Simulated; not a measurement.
# A two-dimensional sheet of GaN of the honeycomb type: buckling against lattice constant, part 4 of 4

How does the energy of a two-dimensional sheet of GaN of the honeycomb type (2 atoms in the cell) change over two coordinates at once? A grid of runs gives the map.

DFT LDA, scalar-relativistic, plane waves, PAW. The steps go on from the part before.

**11. The run at (3.282 Å, 0.714 Å)**

File input.yaml:

```yaml
crystal:
  lattice:
    - [3.282, 0.0, 0.0]
    - [-1.641, 2.8422953752, 0.0]
    - [0.0, 0.0, 28.0]
  atoms:
    - { symbol: Ga, position: [0.3333333333, 0.6666666667, 0.51275] }
    - { symbol: "N", position: [0.6666666667, 0.3333333333, 0.48725] }
  periodic: [true, true, false]
basis:
  ecutwfc: 420
kpoints:
  mp_grid: { grid: [12, 12, 1] }
hamiltonian:
  xc: lda
scf:
  occupations: { method: gaussian, width: 0.02 }
output:
  forces: true
  stress: true
  eigenvalues: true
```

The run is started by

```console
$ dft run input.yaml --threads 4 --pin off --max-ram 12288MiB --backend cpu --events-out ev --progress --plain --runs-dir out
```

Output:

```text
Warning: RAYON_NUM_THREADS=4 ignored (pool sized by the plan → 4); use --threads N
Engine: dft, x86_64-unknown-linux-gnu
Pseudopotentials: kind: paw
Pseudopotential: Ga, paw, valence charge 13, recommended cutoff 420 eV (normal), Ga.paw
Pseudopotential: N, paw, valence charge 5, recommended cutoff 420 eV (normal), N.paw
Functional definition: SPW92
  exchange = slater_x
  correlation = pw_c
Crystal: 2 atoms, lattice volume = 261.196 Å³
Basis set: ecut = 420 eV, 5205 PW (Γ)
Bands: 13, of which v1, the nominal top of the filled ones, is band 9 counted from 1 (8 counted from 0)
Symmetry: 6 space group operations
Space group: P3m1 (ITA 156), of the structure as read, at distance tolerance 6.4e-5 Å
k-points: 19 of 144 (time reversal used)
Non-local potential: Ga, projectors of the file, l = 0: 2, l = 1: 2, l = 2: 3, l = 3: 1
Non-local potential: N, projectors of the file, l = 0: 2, l = 1: 2, l = 2: 1
PAW form: soft (Blöchl's): semilocal exchange-correlation on the pseudo side does not see the compensation charge
PAW frozen core: Ga, regenerated for the run's functional, and the local potential with it (the file was generated under x = pbe(κ = 0.804, μ = 0.2195149727645171), c = pbe(β = 0.06672455060314922))
PAW frozen core: N, regenerated for the run's functional, and the local potential with it (the file was generated under x = pbe(κ = 0.804, μ = 0.2195149727645171), c = pbe(β = 0.06672455060314922))
PAW one-centre angular grid: Ga, 590 points (default); XC on 64 Gauss nodes
PAW one-centre angular grid: N, 110 points (default); XC on 64 Gauss nodes
Initial density: superposition of atomic densities (neutral atoms: chi_scale 0, normalization atom), corrected by the library's trained network
Initial wavefunctions: pseudopotential atomic-orbital guess
Functional: x = slater, c = lda
SCF iter   1: F=—  HF=-4079.635400 eV  |F-HF|=—  |Δ(HF+E_count)|=         —  Δρ=3.57e-3  dr2=3.44e-2  ethr=1.77e-3  ⟨swp⟩=8.6  Hψ=1819  notcnv=0
preconditioner: auto → none  [insulator: Δε(μ)=1.133 eV  Ē_g=14.883 eV  σ=0.020 eV  W_gap=1.00  n_scr=14 (ndim 8)  ℏωp=9.7 eV  f_vac=0.835  D(μ)=0.00/eV (n_scr^D=0)  ε∞_Penn≈1.4]
SCF iter   2: F=—  HF=-4079.636176 eV  |F-HF|=—  |Δ(HF+E_count)|=   7.77e-4  Δρ=3.05e-3  dr2=5.26e-2  ethr=1.91e-4  ⟨swp⟩=3.1  Hψ=682  notcnv=0
SCF iter   3: F=—  HF=-4079.631040 eV  |F-HF|=—  |Δ(HF+E_count)|=   5.14e-3  Δρ=1.56e-3  dr2=1.59e-2  ethr=1.91e-4  ⟨swp⟩=3.0  Hψ=434  notcnv=0
SCF iter   4: F=—  HF=-4079.629675 eV  |F-HF|=—  |Δ(HF+E_count)|=   1.37e-3  Δρ=6.49e-4  dr2=1.87e-3  ethr=8.86e-5  ⟨swp⟩=2.7  Hψ=356  notcnv=0
SCF iter   5: F=—  HF=-4079.629982 eV  |F-HF|=—  |Δ(HF+E_count)|=   3.07e-4  Δρ=1.33e-4  dr2=3.16e-5  ethr=1.04e-5  ⟨swp⟩=3.4  Hψ=461  notcnv=0
SCF iter   6: F=—  HF=-4079.630038 eV  |F-HF|=—  |Δ(HF+E_count)|=   5.62e-5  Δρ=2.43e-5  dr2=1.83e-6  ethr=1.76e-7  ⟨swp⟩=3.5  Hψ=578  notcnv=0
SCF iter   7: F=-4079.630043 eV  HF=-4079.630043 eV  |F-HF|=1.57e-7  |Δ(HF+E_count)|=   5.04e-6  Δρ=4.46e-6  dr2=6.62e-8  ethr=5.56e-10  ⟨swp⟩=9.3  Hψ=1746  notcnv=0
SCF 1 converged in 7 iterations: F = -4079.630043 eV  dr2 = 6.62e-8
SCF converged after 7 iterations
Free energy (F): -4079.630043 eV
Harris-Foulkes:  -4079.630043 eV  (|F-HF|=1.57e-7)
Internal energy: -4079.630043 eV  (E = F + TS)
E sigma→0 (E₀):  -4079.630043 eV
Fermi energy:    -5.148958 eV
--- Per-component energies (eV) ---
  E_band       = -277.988198
  E_kinetic    = 236.923633
  E_local      = -22091.020525  (includes V_loc(G=0)·N_el)
  E_nonlocal   = 475.566466
  E_hartree    = 10832.990345
  E_xc         = -124.094407
  E_vxc        = -129.196721  (∫ρ·V_xc dr)
  E_paw        = -2031.798245  (= ΣΔE_a)
  E_vpaw       = -436.254357  (= ΣTr[D̂ρ^β])
  E_aug_tail   = -0.000038  (compensation charges beyond the density's cutoff)
  E_ewald      = 8619.994203
  E_core_change = 1.808524  (= ΣΔE_core)
  E_smearing   = -0.000000  (= −TS)
  E_closure    = 0.000000  (closes the sum)
  Σ components = -4079.630043   (vs F -4079.630043, Δ=0.00e0)
--- Forces (eV/Å), atoms counted from 1 ---
  atom   1  Ga    -0.00000000    -0.00000000    -3.85880882
  atom   2  N      0.00000000     0.00000000     3.85874894
  max |Σ_I F_I| component: 5.99e-5 eV/Å
--- 2D stress c σ (N/m, compression-positive) ---
       -7.172775       0.000000       0.000000
        0.000000      -7.172775       0.000000
        0.000000       0.000000       0.000000
  P = ½ c Tr σ = -7.1728 N/m
--- Band table (eV; the first three rows and the last of 19) ---
  k-point 0: bands = ["-20.0318", "-19.3839", "-19.3839", "-19.2690", "-19.2690", "-18.6581", "-9.3071", "-5.7192", "-5.7192", "-4.5790", "-2.0755 (-2.0763°)", "-1.2761", "-0.4391"]
  k-point 1: bands = ["-20.0199", "-19.3939", "-19.3799", "-19.2725", "-19.2642", "-18.5828", "-9.2470", "-6.2041", "-5.8134", "-4.3919", "-1.8427 (-1.8445°)", "-1.1156", "-0.2719"]
  k-point 2: bands = ["-19.9979", "-19.4093", "-19.3719", "-19.2818", "-19.2481", "-18.3647", "-9.1441", "-7.0657", "-6.0595", "-4.1276", "-1.3307 (-1.3357°)", "-0.6679", "0.1845"]
  k-point 18: bands = ["-19.9981", "-19.3978", "-19.3685", "-19.2971", "-19.1961", "-16.7982", "-10.6534", "-8.9173", "-6.2508", "-3.4274", "-0.1567", "1.3719", "3.1929"]
  ° read free of the cell's end (the report's vacuum.weakly_bound_levels)
```

Run time: 0.84 s. Hardware: 4 threads of AMD EPYC 9R45 (Zen 5), shared host; peak memory 0.47 GiB.

Read from this run: gap on the mesh 1.14 eV; ionisation potential 4.13 eV (top face), 7.31 eV (bottom face); electron affinity 2.99 eV (top face), 6.17 eV (bottom face).

**12. Grid point (3.100 Å, 0.714 Å)**

input.yaml: that of step 11 with these lines changed.

```diff
@@ -2,4 +2,4 @@
   lattice:
-    - [3.282, 0.0, 0.0]
-    - [-1.641, 2.8422953752, 0.0]
+    - [3.1, 0.0, 0.0]
+    - [-1.55, 2.6846787517, 0.0]
     - [0.0, 0.0, 28.0]
```

The run is started by

```console
$ dft run input.yaml --threads 4 --pin off --max-ram 12288MiB --backend cpu --events-out ev --progress --plain --runs-dir out
```

Output:

```text
Warning: RAYON_NUM_THREADS=4 ignored (pool sized by the plan → 4); use --threads N
Engine: dft, x86_64-unknown-linux-gnu
Pseudopotentials: kind: paw
Pseudopotential: Ga, paw, valence charge 13, recommended cutoff 420 eV (normal), Ga.paw
Pseudopotential: N, paw, valence charge 5, recommended cutoff 420 eV (normal), N.paw
Functional definition: SPW92
  exchange = slater_x
  correlation = pw_c
Crystal: 2 atoms, lattice volume = 233.030 Å³
Basis set: ecut = 420 eV, 4521 PW (Γ)
Bands: 13, of which v1, the nominal top of the filled ones, is band 9 counted from 1 (8 counted from 0)
Symmetry: 6 space group operations
Space group: P3m1 (ITA 156), of the structure as read, at distance tolerance 6.2e-5 Å
k-points: 19 of 144 (time reversal used)
Non-local potential: Ga, projectors of the file, l = 0: 2, l = 1: 2, l = 2: 3, l = 3: 1
Non-local potential: N, projectors of the file, l = 0: 2, l = 1: 2, l = 2: 1
PAW form: soft (Blöchl's): semilocal exchange-correlation on the pseudo side does not see the compensation charge
PAW frozen core: Ga, regenerated for the run's functional, and the local potential with it (the file was generated under x = pbe(κ = 0.804, μ = 0.2195149727645171), c = pbe(β = 0.06672455060314922))
PAW frozen core: N, regenerated for the run's functional, and the local potential with it (the file was generated under x = pbe(κ = 0.804, μ = 0.2195149727645171), c = pbe(β = 0.06672455060314922))
PAW one-centre angular grid: Ga, 590 points (default); XC on 64 Gauss nodes
PAW one-centre angular grid: N, 110 points (default); XC on 64 Gauss nodes
Initial density: superposition of atomic densities (neutral atoms: chi_scale 0, normalization atom), corrected by the library's trained network
Initial wavefunctions: pseudopotential atomic-orbital guess
Functional: x = slater, c = lda
SCF iter   1: F=—  HF=-4079.907750 eV  |F-HF|=—  |Δ(HF+E_count)|=         —  Δρ=2.31e-3  dr2=2.29e-2  ethr=1.77e-3  ⟨swp⟩=9.0  Hψ=1958  notcnv=0
preconditioner: auto → none  [insulator: Δε(μ)=0.921 eV  Ē_g=15.249 eV  σ=0.020 eV  W_gap=1.00  n_scr=14 (ndim 8)  ℏωp=10.3 eV  f_vac=0.835  D(μ)=0.00/eV (n_scr^D=0)  ε∞_Penn≈1.5]
SCF iter   2: F=—  HF=-4079.907273 eV  |F-HF|=—  |Δ(HF+E_count)|=   4.78e-4  Δρ=2.03e-3  dr2=2.96e-2  ethr=1.27e-4  ⟨swp⟩=4.2  Hψ=770  notcnv=0
SCF iter   3: F=—  HF=-4079.908040 eV  |F-HF|=—  |Δ(HF+E_count)|=   7.67e-4  Δρ=2.02e-3  dr2=3.17e-2  ethr=1.27e-4  ⟨swp⟩=3.5  Hψ=527  notcnv=0
SCF iter   4: F=—  HF=-4079.904307 eV  |F-HF|=—  |Δ(HF+E_count)|=   3.73e-3  Δρ=5.65e-4  dr2=2.43e-3  ethr=1.27e-4  ⟨swp⟩=2.5  Hψ=344  notcnv=0
SCF iter   5: F=—  HF=-4079.904359 eV  |F-HF|=—  |Δ(HF+E_count)|=   5.11e-5  Δρ=8.03e-5  dr2=1.41e-5  ethr=1.35e-5  ⟨swp⟩=3.5  Hψ=545  notcnv=0
SCF iter   6: F=—  HF=-4079.904434 eV  |F-HF|=—  |Δ(HF+E_count)|=   7.50e-5  Δρ=2.85e-5  dr2=1.65e-6  ethr=7.85e-8  ⟨swp⟩=3.6  Hψ=669  notcnv=0
SCF iter   7: F=—  HF=-4079.904437 eV  |F-HF|=—  |Δ(HF+E_count)|=   3.43e-6  Δρ=7.63e-6  dr2=2.27e-7  ethr=9.17e-9  ⟨swp⟩=2.3  Hψ=505  notcnv=0
SCF iter   8: F=-4079.904437 eV  HF=-4079.904437 eV  |F-HF|=1.19e-8  |Δ(HF+E_count)|=   7.51e-8  Δρ=2.62e-6  dr2=1.65e-8  ethr=5.56e-10  ⟨swp⟩=10.7  Hψ=1494  notcnv=0
SCF 1 converged in 8 iterations: F = -4079.904437 eV  dr2 = 1.65e-8
SCF converged after 8 iterations
Free energy (F): -4079.904437 eV
Harris-Foulkes:  -4079.904437 eV  (|F-HF|=1.19e-8)
Internal energy: -4079.904437 eV  (E = F + TS)
E sigma→0 (E₀):  -4079.904437 eV
Fermi energy:    -4.936600 eV
--- Per-component energies (eV) ---
  E_band       = -276.791308
  E_kinetic    = 241.417499
  E_local      = -24440.934009  (includes V_loc(G=0)·N_el)
  E_nonlocal   = 476.026423
  E_hartree    = 12007.016519
  E_xc         = -125.868843
  E_vxc        = -131.486337  (∫ρ·V_xc dr)
  E_paw        = -2031.797587  (= ΣΔE_a)
  E_vpaw       = -435.845456  (= ΣTr[D̂ρ^β])
  E_aug_tail   = -0.000032  (compensation charges beyond the density's cutoff)
  E_ewald      = 9792.427070
  E_core_change = 1.808524  (= ΣΔE_core)
  E_smearing   = -0.000000  (= −TS)
  E_closure    = -0.000000  (closes the sum)
  Σ components = -4079.904437   (vs F -4079.904437, Δ=0.00e0)
--- Forces (eV/Å), atoms counted from 1 ---
  atom   1  Ga    -0.00000000    -0.00000000    -3.71115872
  atom   2  N      0.00000000     0.00000000     3.71097675
  max |Σ_I F_I| component: 1.82e-4 eV/Å
--- 2D stress c σ (N/m, compression-positive) ---
       -0.768858       0.000000       0.000000
        0.000000      -0.768858       0.000000
        0.000000       0.000000       0.000000
  P = ½ c Tr σ = -0.7689 N/m
--- Band table (eV; the first three rows and the last of 19) ---
  k-point 0: bands = ["-20.4858", "-19.2225", "-19.2225", "-19.0246", "-19.0246", "-18.6708", "-9.6563", "-5.3476", "-5.3476", "-4.5259", "-1.8923 (-1.9051°)", "-1.2501", "-0.2512"]
  k-point 1: bands = ["-20.4480", "-19.2286", "-19.2124", "-19.0321", "-19.0212", "-18.6062", "-9.5581", "-5.8825", "-5.4616", "-4.3635", "-1.7119 (-1.7294°)", "-1.0746", "-0.0482"]
  k-point 2: bands = ["-20.3613", "-19.2310", "-19.1887", "-19.0498", "-19.0074", "-18.4096", "-9.3122", "-6.9430", "-5.7590", "-4.1025", "-1.2510 (-1.2734°)", "-0.6061", "0.4703"]
  k-point 18: bands = ["-20.2009", "-19.2089", "-19.1131", "-19.0692", "-18.9592", "-16.4819", "-10.7719", "-9.2733", "-6.2707", "-3.0226", "0.1124", "1.8090", "4.5879"]
  ° read free of the cell's end (the report's vacuum.weakly_bound_levels)
```

It took 0.86 s on 4 threads of AMD EPYC 9R45 (Zen 5), shared host; peak memory 0.49 GiB.

Read from this run: gap on the mesh 0.82 eV; ionisation potential 3.61 eV (top face), 7.09 eV (bottom face); electron affinity 2.79 eV (top face), 6.27 eV (bottom face).

**13. The run at (3.343 Å, 1.000 Å)**

File input.yaml:

```yaml
crystal:
  lattice:
    - [3.343, 0.0, 0.0]
    - [-1.6715, 2.8951229249, 0.0]
    - [0.0, 0.0, 28.0]
  atoms:
    - { symbol: Ga, position: [0.3333333333, 0.6666666667, 0.5178571429] }
    - { symbol: "N", position: [0.6666666667, 0.3333333333, 0.4821428571] }
  periodic: [true, true, false]
basis:
  ecutwfc: 420
kpoints:
  mp_grid: { grid: [12, 12, 1] }
hamiltonian:
  xc: lda
scf:
  occupations: { method: gaussian, width: 0.02 }
output:
  forces: true
  stress: true
  eigenvalues: true
```

The run is started by

```console
$ dft run input.yaml --threads 4 --pin off --max-ram 12288MiB --backend cpu --events-out ev --progress --plain --runs-dir out
```

Output, shortened:

```text
[...]
SCF converged after 8 iterations
Free energy (F): -4078.137151 eV
[...]
E sigma→0 (E₀):  -4078.137151 eV
Fermi energy:    -5.127391 eV
[...]
--- Forces (eV/Å), atoms counted from 1 ---
  atom   1  Ga    -0.00000000     0.00000000    -5.34806897
  atom   2  N      0.00000000     0.00000000     5.34792880
[...]
--- 2D stress c σ (N/m, compression-positive) ---
       -7.155766      -0.000000      -0.000000
       -0.000000      -7.155766      -0.000000
        0.000000       0.000000       0.000000
  P = ½ c Tr σ = -7.1558 N/m
--- Band table (eV; the first three rows and the last of 19) ---
  k-point 0: bands = ["-19.6498", "-19.4738", "-19.4738", "-19.4033", "-19.4033", "-18.3514", "-9.9795", "-5.2425", "-5.2425", "-5.0135", "-2.4160 (-2.4168°)", "-1.5900", "-0.7752"]
[...]
  ° read free of the cell's end (the report's vacuum.weakly_bound_levels)
```

It took 0.88 s on 4 threads of AMD EPYC 9R45 (Zen 5), shared host; peak memory 0.51 GiB.

From the log: gap on the mesh 0.23 eV (a mesh can miss band crossings, so it may be none).

**14. The map**

64 points were computed. Energies in meV/atom, from the lowest computed point:

```csv
"buckling: height of Ga1 above N2 (Å) ↓, lattice constant a of the sheet (both vectors scaled alike) (Å) →",2.917,2.978,3.039,3.100,3.161,3.221,3.282,3.343
1.000,1259,1239,1238,1258,1294,1343,1405,1478
0.857,974,918,893,896,924,973,1039,1120
0.714,734,647,603,594,617,663,732,817
0.571,573,455,388,365,378,420,488,576
0.429,485,334,243,203,205,241,307,396
0.286,445,265,152,96,88,119,182,272
0.143,433,232,104,37,22,48,110,200
0.000,431,222,89,18,0,25,86,176
```

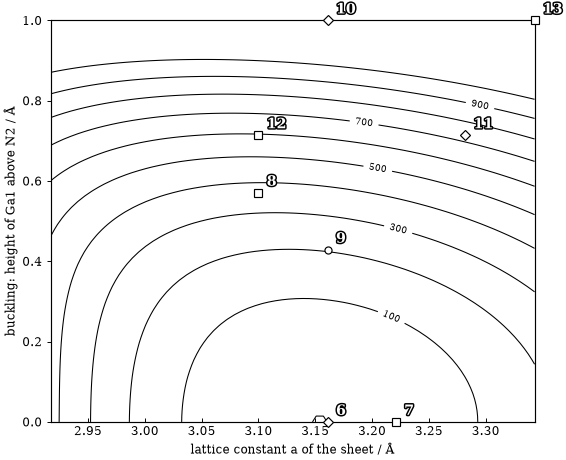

The map; numbers mark the steps of this session that print a point's run. The picture shows contour lines labelled in meV/atom. Between grid points the surface is interpolated.

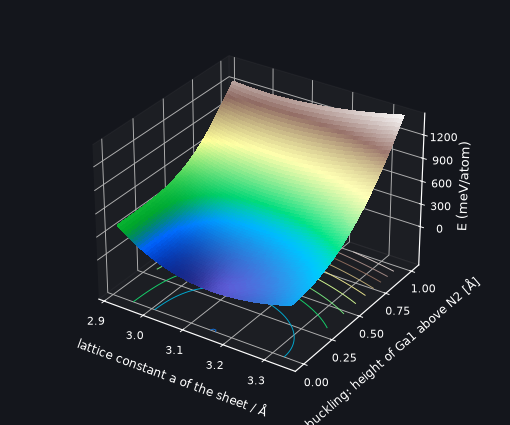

The same map in relief. Drawn: a relief with its contours projected below. Between grid points the surface is interpolated.

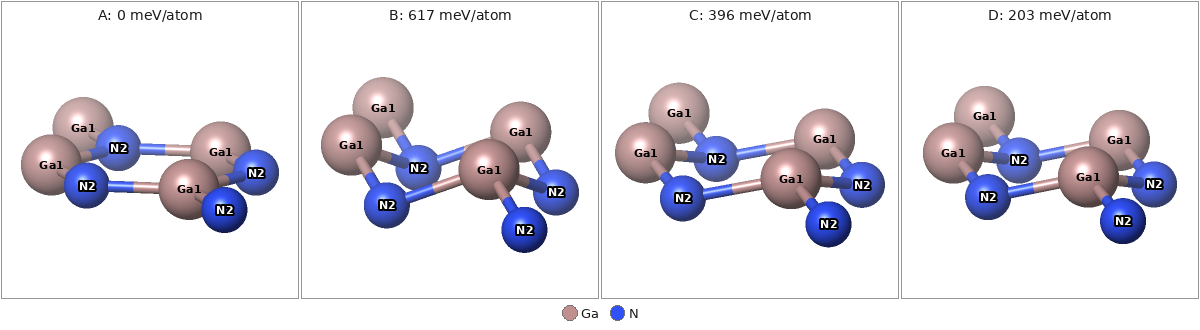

Structures on the grid, at one scale: A at (3.161 Å, 0.000 Å); B at (3.161 Å, 0.714 Å); C at (3.343 Å, 0.429 Å); D at (3.100 Å, 0.429 Å).

On the same grid, band gap on the k-mesh (eV):

```
buckling: height of Ga1 above N2 (Å) ↓, lattice constant a of the sheet (both vectors scaled alike) (Å) →  2.917  2.978  3.039  3.100  3.161  3.221  3.282  3.343
                                                                                                    1.000   0.00   0.00   0.00   0.00   0.00   0.00   0.09   0.23
                                                                                                    0.857   0.00   0.00   0.01   0.20   0.38   0.53   0.65   0.74
                                                                                                    0.714   0.20   0.44   0.65   0.82   0.96   1.07   1.14   1.18
                                                                                                    0.571   0.84   1.06   1.24   1.38   1.47   1.52   1.53   1.50
                                                                                                    0.429   1.43   1.63   1.78   1.87   1.91   1.89   1.71   1.50
                                                                                                    0.286   1.99   2.17   2.28   2.31   2.21   1.98   1.71   1.41
                                                                                                    0.143   2.51   2.64   2.69   2.62   2.35   2.05   1.71   1.36
                                                                                                    0.000   2.76   2.86   2.86   2.72   2.42   2.08   1.72   1.34
```

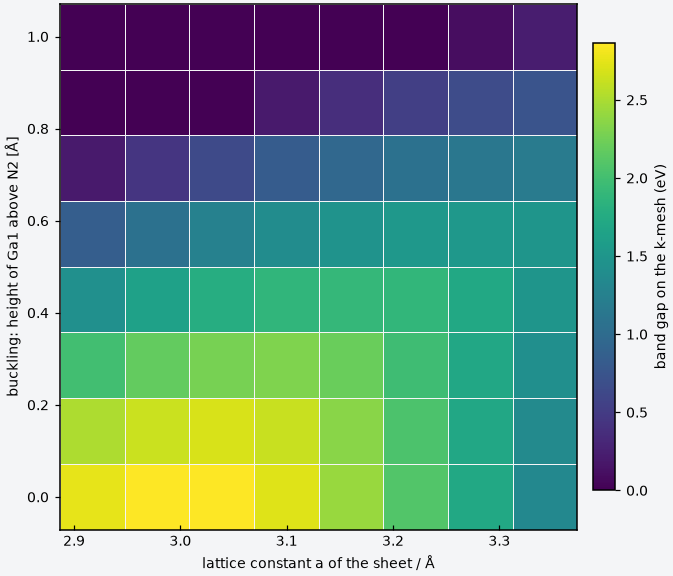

The band gap on the k-mesh over the grid. Drawn: one coloured cell a grid point.

**15. Results**

What follows sums up all 4 parts.

| quantity | value |
| --- | --- |
| lowest point | (3.161 Å, 0.000 Å) |
| highest computed point | (3.343 Å, 1.000 Å), 1478 meV/atom above the lowest |
| lowest point against the relaxed sheet | +0.001 eV |
| band gap on the k-mesh (eV) | 0.00 at (2.917 Å, 0.857 Å) to 2.86 at (3.039 Å, 0.000 Å); 2.42 at the lowest point |
| time for all points | 55 s on 4 threads, shared host |

In words: The lowest computed point is at (3.161 Å, 0.000 Å). It lies on the edge of the map, which is a mirror line here (the flat or upright form). The highest computed point, (3.343 Å, 1.000 Å), lies 1478 meV/atom above the lowest. The gap on the mesh closes on part of the grid. Spin polarisation is off in the runs that give these values; a magnetic solution could lie lower.

These are semilocal Kohn-Sham gaps, which aren't the measured quantity. Such gaps usually fall short of the measured ones.
